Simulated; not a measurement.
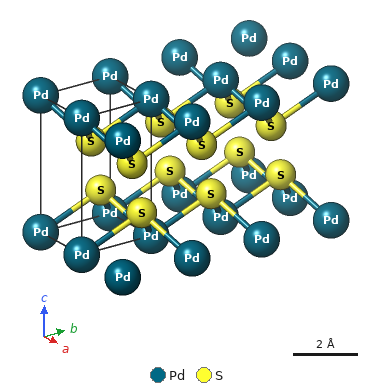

Crystalline PdS$_{2}$ (built on the CdI2 type), before the relaxation. A ball-and-stick model of the cell of the calculation, repeated 2 × 3 × 1 with one cell outlined, seen slightly off an axis.

Case: volume × 0.980.

These are results of DFT PBEsol, scalar-relativistic, plane waves, PAW, not measurements.

Input
```yaml
crystal:
  lattice:
    - [3.5440609812, 0.0, 0.0]
    - [-1.7720304906, 3.0692468423, 0.0]
    - [0.0, 0.0, 4.4439430253]
  atoms:
    - { symbol: Pd, position: [0.0, 0.0, 0.0] }
    - { symbol: S, position: [0.3333333333, 0.6666666667, 0.2696072947] }
    - { symbol: S, position: [0.6666666667, 0.3333333333, 0.7303927053] }
basis:
  ecutwfc: 420
  ecutrho_ratio: 4
kpoints:
  mp_grid: { grid: [10, 10, 8] }
hamiltonian:
  xc: pbesol
scf:
  occupations: { method: gaussian, width: 0.05 }
output:
  forces: true
  stress: true
  eigenvalues: true
relax:
  f_tol: 0.01
  max_steps: 40
  cell: { stress_tol: 0.1, fix: [volume] }
```

Command:
```bash
dft run input.yaml --threads 4 --pin off --max-ram 4096MiB --backend cpu --events-out ev --progress --plain --runs-dir out
```

> What does the optimiser find from here?

The largest moves relative to the cell, 0.017 Å, are those of S2 and S3. S2 goes along +c. Pd stays in place. The drawn cell changes at constant volume: a = b 3.544 → 3.558 Å (+0.4 %), c 4.444 → 4.409 Å (−0.8 %). Some distances before and after: Pd1–S2 2.371 → 2.382 Å. The space group stays P-3m1 (No. 164). After 2 accepted moves (3 points after the start) the energy has fallen by 4.6 meV per cell of the calculation. The largest force component goes from 0.2 to 0.00064 eV/Å. Pressure: 2.91 GPa at the start and 1.41 GPa at the end. At 1 point the geometry stayed and the basis and grid were re-selected for the new cell (energy shift of less than 0.05 meV per cell of the calculation at most each time).

The structure at the end:

```
Pd S
1.0
     3.55817    0.00000    0.00000
    -1.77908    3.08146    0.00000
     0.00000    0.00000    4.40878
Pd S
1 2
Direct
  0.00000 0.00000 0.00000
  0.33333 0.66667 0.27353
  0.66667 0.33333 0.72647
```

Time and hardware: the PBEsol fixed-volume relaxation behind this (3 atoms in its input) needed 65 s of wall time on 4 threads (processor not recorded). The program was a development build.
